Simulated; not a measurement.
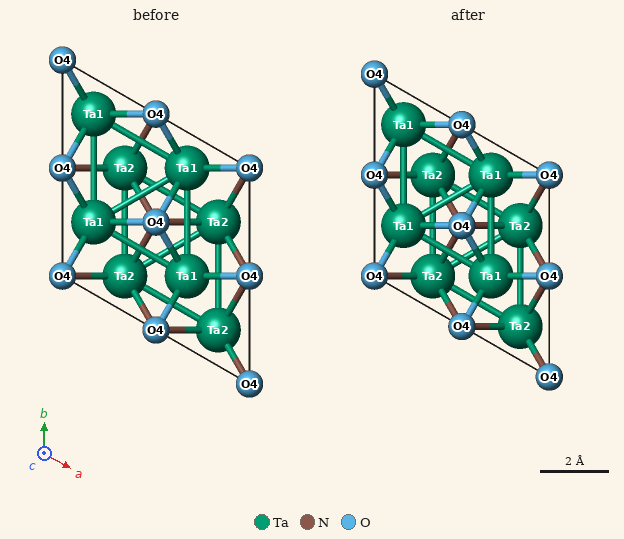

The structure of a slab of composition Ta2NO2 (coarse preliminary run) before (left) and after (right) a relaxation, at one scale.

Style: ball-and-stick. Shown: the 2 × 2 repeat of the cell, outlined in the plane, without the vacuum, along the c axis.

Computed with DFT PBE+D3(BJ), scalar-relativistic, plane waves, PAW. Settings: plane-wave cutoff 420 eV; k-point mesh 9 × 9 × 1; occupations gaussian; smearing width 0.1 eV; no spin polarisation; cell and atoms relaxed; force threshold 0.05 eV/Å; at most 80 steps.

Q: Summarise the run.

A: After 5 accepted moves (7 points after the start) the energy has fallen by 1.470 eV per cell of the calculation. The largest force component goes from 3.1 to 0.00094 eV/Å. At 2 points the geometry stayed and the basis and grid were re-selected for the new cell (energy shift of 13.3 meV per cell of the calculation at most each time). The largest moves relative to the cell and the layer's centre, 0.11 Å, are those of Ta atoms. Largest moves by element: Ta 0.11 Å, O 0.01 Å. N stays in place. In the plane the drawn cell goes a 6.362 → 5.946 Å (−6.5 %), b 6.362 → 5.946 Å (−6.5 %). Near-neighbour distances that change, for instance: Ta–Ta 3.181 → 2.973 Å, O–Ta 2.224 → 2.069 Å, Ta–Ta 3.155 → 3.274 Å, N–Ta 2.240 → 2.211 Å. Among the angles between lasting bonds that change: Ta–N–Ta 90.5° → 84.5°, Ta–N–Ta 89.5° → 95.5°. The run took about 50 core-seconds on a shared host.

Limits of the set-up: the cell has an odd number of electrons but was run without spin polarisation.
